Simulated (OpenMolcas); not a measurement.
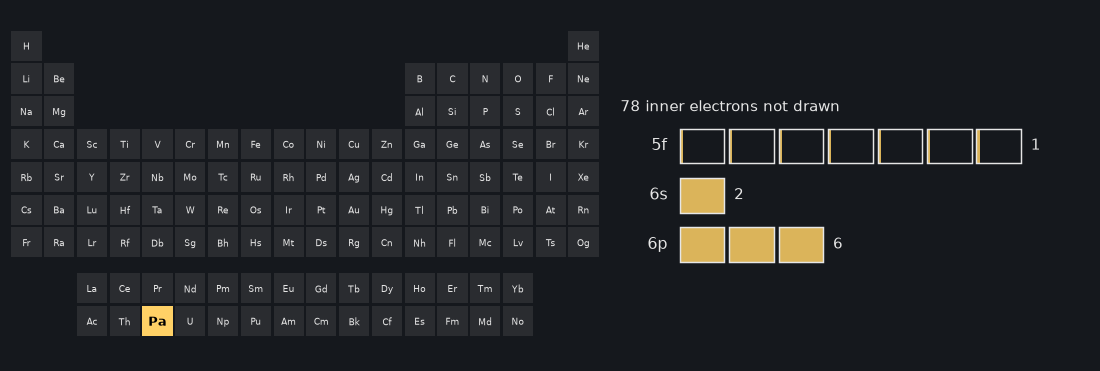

Figure 1. Left, the place of protactinium in the periodic table; right, the outer shells of the leading configuration of the lowest level: a box for each of the 2l + 1 orbitals, shaded by the share of the shell that is filled, with the electron count at the right.

**Run report: Pa⁴⁺ complex, multiconfigurational calculation**

System: Pa⁴⁺ with 6 ligands (F and O; tetragonal octahedron, 2.21 Å), neutralised by 6 outer point charges of +0.67 e, whose field is part of the energies.
Method: state-averaged SS-CASPT2, IPEA shift 0.25, imaginary shift 0.1 hartree, closed shells 6s 6p of the metal and the valence shells of the ligands correlated, active space 1 electron in the shell 5f, basis ANO-RCC-VDZP on the metal and ANO-RCC-VDZP on the ligands, DKH2 scalar Hamiltonian, spin-orbit coupling by RASSI with atomic mean-field integrals (OpenMolcas).

Input file:
```
&GATEWAY
Coord
7

Pa 0.0 0.0 0.0
F 2.210000 0.000000 0.000000
F 0.000000 2.210000 0.000000
F -2.210000 0.000000 0.000000
F 0.000000 -2.210000 0.000000
O 0.000000 0.000000 2.280720
O 0.000000 0.000000 -2.280720
Basis=Pa.ANO-RCC-VDZP,F.ANO-RCC-VDZP,O.ANO-RCC-VDZP
Group=XYZ
NoMove
AngMom=0.0 0.0 0.0
AMFI
RICD
XField
3 Angstrom 0
4.810000 0.000000 0.000000 0.666667
0.000000 4.810000 0.000000 0.666667
0.000000 0.000000 4.880720 0.666667
&SEWARD
&RASSCF
FileOrb=start.orb
Symmetry=2
Spin=2
nActEl=1 0 0
Inactive=36 37
Ras2=0 7
CIRoot=7 7 1
SDav=7
CIMx=300
Iter=150 100
PrWF=0.3
OrbListing=Nothing
MaxOrb=0
LevShft=1.0
>>> COPY $Project.JobIph JOB001
&RASSI
NrOfJobIphs=1 7
1 2 3 4 5 6 7
IphNames
JOB001
EJob
SpinOrbit
DIPRint=1.0
SOCoupling=1000.0
Subsets=2
Property=9
'ANGMOM' 1 'ANGMOM' 2 'ANGMOM' 3 'MLTPL  1' 1 'MLTPL  1' 2 'MLTPL  1' 3
'AMFI' 1 'AMFI' 2 'AMFI' 3
SOProperty=3
'ANGMOM' 1 'ANGMOM' 2 'ANGMOM' 3
>>> COPY JOB001 $Project.JobIph
&CASPT2
Multistate=7 1 2 3 4 5 6 7
NoMult
Frozen=23 22
IPEA=0.25
Imaginary=0.1
MaxIter=60
WThr=0.0 0.3 0.05
PrWF=0.5
NoMix
```

The file start.orb holds starting orbitals from an earlier step. A driver script formed the levels outside the program, from RASSI's spin-orbit matrix and the CASPT2 energies (for multi-state variants, the effective Hamiltonian), averaged over the components of each term or state. The log and the time are those of the CASPT2 step.

Hardware: 1 thread of Arm Neoverse V1, 24 GiB of memory available, shared host.

Run as:
```bash
OMP_NUM_THREADS=1 MOLCAS_MEM=2457 MOLCAS_PROJECT=a pymolcas a.inp > a.log  # once for each step of the input, in one work folder
```

Log (extracts):
```
--- CASPT2 ---
Orbital specifications:
      -----------------------

      Symmetry species                           1   2
                                                ag  au
      Frozen orbitals                           23  22
      Inactive orbitals                         13  15
      Active orbitals                            0   7
      Secondary orbitals                        48  40
      Deleted orbitals                           0   0
      Number of basis functions                 84  84
Type of calculation                        SS-CASPT2
      Fock operator                              state-specific
      IPEA shift                                 0.25
      Real shift                                 0.00
      Imaginary shift                            0.10
      The input orbitals will be transformed to quasi-canonical
Reference energy:      -27727.3471960065
      E2 (Non-variational):      -1.5937145900
      Shift correction:          -0.0017632525
      E2 (Variational):          -1.5954778424
      Total energy:          -27728.9426738489
      Residual norm:              0.0000006408
      Reference weight:           0.67743
      Contributions to the CASPT2 correlation energy
      Active & Virtual Only:          0.0000000000
      One Inactive Excited:          -0.0438211721
      Two Inactive Excited:          -1.5498934179
Reference energy:      -27727.3370273994
      E2 (Non-variational):      -1.5928079377
      Shift correction:          -0.0017567830
      E2 (Variational):          -1.5945647207
      Total energy:          -27728.9315921201
      Residual norm:              0.0000007337
      Reference weight:           0.67783
      Contributions to the CASPT2 correlation energy
      Active & Virtual Only:         -0.0000000001
      One Inactive Excited:          -0.0443855256
      Two Inactive Excited:          -1.5484224121
::    CASPT2 Root  1     Total energy: -27728.94267385
::    CASPT2 Root  2     Total energy: -27728.93159212
::    CASPT2 Root  3     Total energy: -27728.93229694
::    CASPT2 Root  4     Total energy: -27728.93229705
::    CASPT2 Root  5     Total energy: -27728.91040735
::    CASPT2 Root  6     Total energy: -27728.91040739
::    CASPT2 Root  7     Total energy: -27728.90004366
```

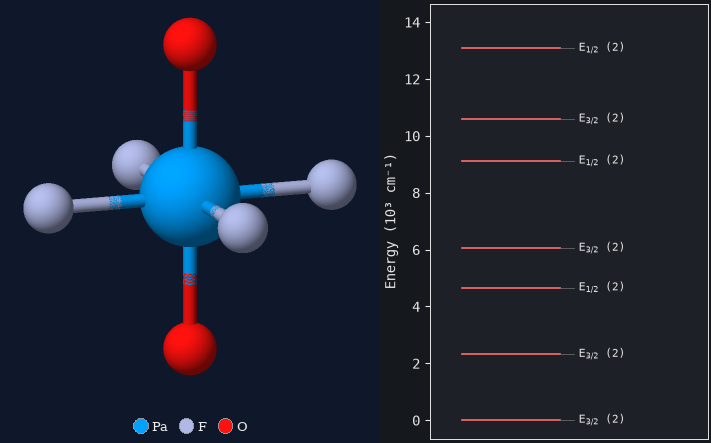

Figure 2. Pa⁴⁺ (5f) with 6 ligands, F⁻ with axial O²⁻, at 2.21 Å (arrangement: tetragonal octahedron, D4h), axial distortion 1.032, neutralised by outer point charges of +0.67 e, and its levels. Labels give the representation in O, Td, D4 or D3 as the site allows (double group for half-integer spin) where it could be assigned and, in brackets, the degeneracy; spin-free states, where drawn, share the zero of the spin-orbit levels. The ground level is E₃/₂, a Kramers doublet, 100 % from states of spin multiplicity 2, effective J = 2.60, with |mJ| = 3/2 the largest share (68 %). Its principal g values are 0.05, 1.25 and 1.25, easy-plane. The next level lies at 2,320 cm⁻¹ (E₃/₂).

Results in brief:

- outcome: converged
- energy of the lowest spin-free term: −27728.94267 hartree
- energy of the lowest spin-orbit level: −27728.95263 hartree
- CASPT2 correlation energy: −1.5955 hartree
- largest spread among components of a term: 0.0 cm⁻¹
- lowest reference weight: 0.677
- wall time: 30 s
- peak memory: 1.3 GiB

Notes:

Caveats: covalent bonds, ligand orbitals missing from the active space; distances are set from ionic radii, not optimised.
